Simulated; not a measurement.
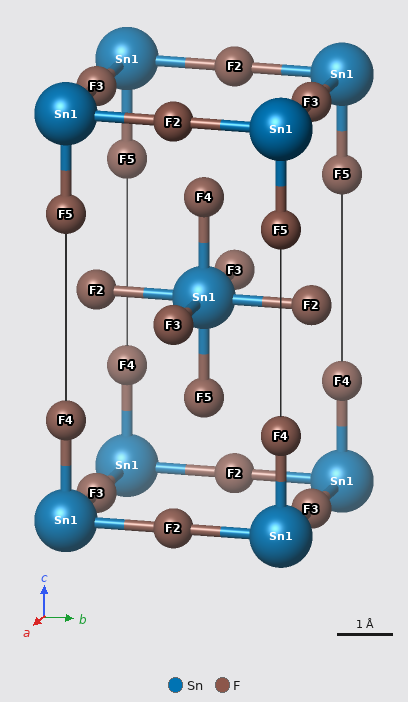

**Figure 1.** The structure (ball-and-stick view of the cell 2 times as large as that of the calculation, set on its symmetry axes, seen slightly off an axis; atoms are numbered from 1 in the order of the input). An atom can appear more than once, as a periodic image.

## SnF₄: single-point calculation

The run: single-point calculation of SnF₄ (I4/mmm, 5 atoms in the cell). Method and program: DFT, PBE, plane waves, PAW, no spin polarisation.

The structure was built on a prototype by a generator; it need not be a known phase. Figures and captions count atoms from 1; the log counts them from 0 in places.

**The input**
```yaml
crystal:
  lattice:
    - [-2.051435444205, 2.051435444205, 3.86347513315]
    - [2.051435444205, -2.051435444205, 3.86347513315]
    - [2.051435444205, 2.051435444205, -3.86347513315]
  atoms:
    - { symbol: Sn, position: [-3.494307210034e-19, -3.494307210034e-19, 1.031652811284e-33] }
    - { symbol: F, position: [0.5, -3.494307210034e-19, 0.5] }
    - { symbol: F, position: [-3.494307210034e-19, 0.5, 0.5] }
    - { symbol: F, position: [0.2461623058972, 0.2461623058972, -1.180648005271e-33] }
    - { symbol: F, position: [0.7538376941028, 0.7538376941028, -9.590267149569e-34] }
basis:
  ecutwfc: "25.7 Ry"
  ecutrho_ratio: 4
kpoints:
  mp_grid: { grid: [8, 8, 8] }
hamiltonian:
  xc: pbe
scf:
  occupations: { method: gaussian, width: 0.05 }
output:
  forces: true
  stress: true
```

Hardware: 4 threads of Arm Neoverse V1, 24 GiB of memory available, shared host.

Run as:
```bash
dft run input.yaml --threads 4 --pin off --max-ram 8192MiB --backend cpu --events-out ev --progress --plain --runs-dir out
```

**What the program printed**
```
Warning: basis.ecutwfc = 349.6663132609458 eV is below the records' recommended 420 eV, and the density's cutoff is lower with it unless basis.ecutrho_ratio is high enough to keep the records' density cutoff: compare with a run at a higher cutoff
Warning: basis.ecutrho_ratio = 4 (ecutrho = 1398.6652530437832 eV) is below the records' recommended 1680 eV
Engine: dft, aarch64-unknown-linux-gnu
Pseudopotentials: kind: paw
Pseudopotential: Sn, paw, valence charge 14, recommended cutoff 420 eV (normal), Sn.paw
Pseudopotential: F, paw, valence charge 7, recommended cutoff 420 eV (normal), F.paw
Functional definition: PBE
  parameter kappa = 0.804
  parameter beta = 0.06672455060314922
  exchange = pbe_x(kappa = kappa, mu = beta*pi^2/3)
  correlation = pbe_c(beta = beta)
Crystal: 5 atoms, lattice volume = 65.036 Å³
Basis set: ecut = 349.6663132609458 eV, 991 PW (Γ), exchange–correlation on 60×60×60 points (8 copies of the dense FFT grid, shifted against one another)
Bands: 26, of which v1, the nominal top of the filled ones, is band 21 counted from 1 (20 counted from 0)
Symmetry: 16 space group operations
Space group: I4/mmm (ITA 139), of the structure as read, at distance tolerance 4.0e-5 Å
k-points: 59 of 512
Non-local potential: Sn, projectors of the file, l = 0: 2, l = 1: 2, l = 2: 2, l = 3: 2
Non-local potential: F, projectors of the file, l = 0: 2, l = 1: 2, l = 2: 1
PAW form: soft (Blöchl's): semilocal exchange-correlation on the pseudo side does not see the compensation charge
PAW one-centre angular grid: Sn, 590 points (default); XC on 64 Gauss nodes
PAW one-centre angular grid: F, 110 points (default); XC on 64 Gauss nodes
Initial density: superposition of atomic densities (neutral atoms: chi_scale 0, normalization atom), corrected by the library's trained network
Initial wavefunctions: pseudopotential atomic-orbital guess
Functional: x = pbe(κ = 0.804, μ = 0.2195149727645171), c = pbe(β = 0.06672455060314922)
SCF iter   1: F=—  HF=-9257.789165 eV  |F-HF|=—  |Δ(HF+E_count)|=         —  Δρ=8.29e-3  dr2=8.84e-3  ethr=1.77e-3  ⟨swp⟩=6.1  Hψ=7167  notcnv=0
preconditioner: auto → none  [insulator: Δε(μ)=3.297 eV  Ē_g=20.353 eV  σ=0.050 eV  W_gap=1.00  n_scr=14 (ndim 8)  ℏωp=29.8 eV  f_vac=0.092  D(μ)=0.00/eV (n_scr^D=0)  ε∞_Penn≈3.1]
SCF iter   2: F=—  HF=-9257.792447 eV  |F-HF|=—  |Δ(HF+E_count)|=   3.28e-3  Δρ=3.62e-3  dr2=2.60e-3  ethr=2.11e-5  ⟨swp⟩=2.0  Hψ=3467  notcnv=0  defer=56
SCF iter   3: F=—  HF=-9257.793213 eV  |F-HF|=—  |Δ(HF+E_count)|=   7.66e-4  Δρ=1.80e-3  dr2=5.76e-4  ethr=6.18e-6  ⟨swp⟩=2.0  Hψ=2017  notcnv=0
automatic band count: iteration 3 solves 25 bands in place of 26: the levels show a gap, and the empty bands left out lie too high to hold charge; the band table lists the bands solved (type scf.n_extra_bands for more)
SCF iter   4: F=—  HF=-9257.793438 eV  |F-HF|=—  |Δ(HF+E_count)|=   2.25e-4  Δρ=5.39e-4  dr2=1.22e-4  ethr=1.37e-6  ⟨swp⟩=2.0  Hψ=2539  notcnv=0
SCF iter   5: F=—  HF=-9257.793414 eV  |F-HF|=—  |Δ(HF+E_count)|=   2.40e-5  Δρ=1.19e-4  dr2=3.04e-6  ethr=2.91e-7  ⟨swp⟩=2.0  Hψ=2209  notcnv=0
SCF iter   6: F=—  HF=-9257.793643 eV  |F-HF|=—  |Δ(HF+E_count)|=   2.29e-4  Δρ=2.98e-5  dr2=1.85e-7  ethr=7.24e-9  ⟨swp⟩=2.0  Hψ=2650  notcnv=0
SCF iter   7: F=-9257.793643 eV  HF=-9257.793643 eV  |F-HF|=6.10e-9  |Δ(HF+E_count)|=   1.95e-7  Δρ=5.30e-6  dr2=6.53e-9  ethr=2.38e-10  ⟨swp⟩=4.1  Hψ=4901  notcnv=0
SCF 1 converged in 7 iterations: F = -9257.793643 eV  dr2 = 6.53e-9
  greatest PAW one-centre occupation: 0.996 electrons in one spin orbital (limit 2), on the Sn atom at site 0 (counted from 0), in its partial waves of l = 2
```

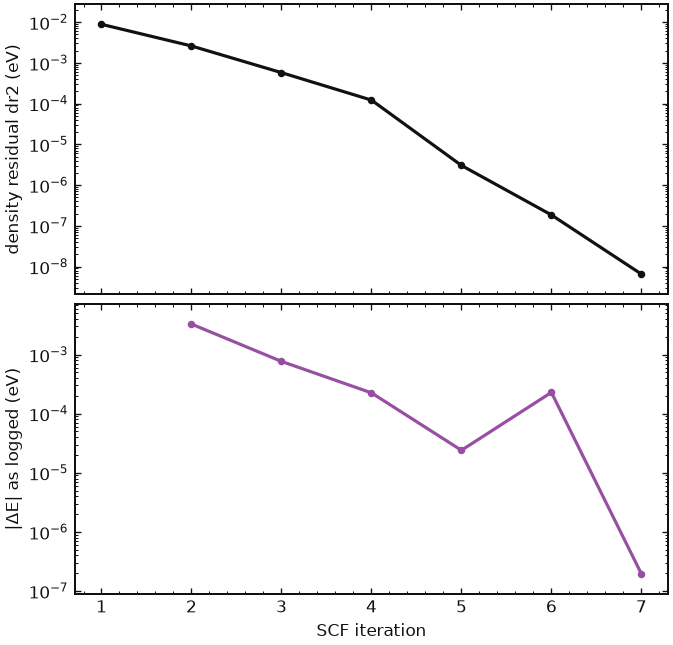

**Figure 2.** Convergence of the self-consistent field: density residual dr2 and size of the energy change against the SCF iteration. The residual falls at every step.

```
SCF converged after 7 iterations
Free energy (F): -9257.793643 eV
Harris-Foulkes:  -9257.793643 eV  (|F-HF|=6.10e-9)
Internal energy: -9257.793643 eV  (E = F + TS)
E sigma→0 (E₀):  -9257.793643 eV
Fermi energy:    4.277791 eV
--- Per-component energies (eV) ---
  E_band       = -295.689392
  E_kinetic    = 1019.872899
  E_local      = -3374.790711  (includes V_loc(G=0)·N_el)
  E_nonlocal   = 259.423054
  E_hartree    = 1469.764471
  E_xc         = -697.838782
  E_vxc        = -501.099586  (∫ρ·V_xc dr)
  E_paw        = -4950.328475  (= ΣΔE_a)
  E_vpaw       = -638.640604  (= ΣTr[D̂ρ^β])
  E_aug_tail   = 0.016752  (compensation charges beyond the density's cutoff)
  E_ewald      = -2983.912852
  E_smearing   = -0.000000  (= −TS)
  E_closure    = 0.000000  (closes the sum)
  Σ components = -9257.793643   (vs F -9257.793643, Δ=0.00e0)
--- Forces (eV/Å), atoms counted from 1 ---
  atom   1  Sn    -0.00000000     0.00000000     0.00000000
  atom   2  F      0.00000000     0.00000000     0.00000000
  atom   3  F      0.00000000     0.00000000     0.00000000
  atom   4  F     -0.00000000     0.00000000     0.04968238
  atom   5  F      0.00000000     0.00000000    -0.04968238
  max |Σ_I F_I| component: 1.39e-17 eV/Å
--- Stress (GPa, compression-positive) ---
        4.125303       0.000000      -0.000000
        0.000000       4.125303      -0.000000
        0.000000       0.000000       4.568349
  P = ⅓ Tr σ = 4.2730 GPa (42.730 kbar)
```

**Results in brief**

```csv
quantity,value
outcome,converged
space group (tolerance 0.01 Å),I4/mmm (139)
electrons treated,42
free energy,−9257.7936 eV
Fermi energy,4.278 eV
pressure,4.27 GPa
largest force (length of the vector),0.050 eV/Å
wall time,1.2 s (CPU time 4.3 s)
peak memory,0.36 GiB
```

**Remarks**

Settings chosen away from the usual ones: basis.ecutwfc = "25.7 Ry". These settings are looser than, or depart from, a standard set-up, so the numbers are not reference values for this system. The program warns: the cutoff is below the recommended one.
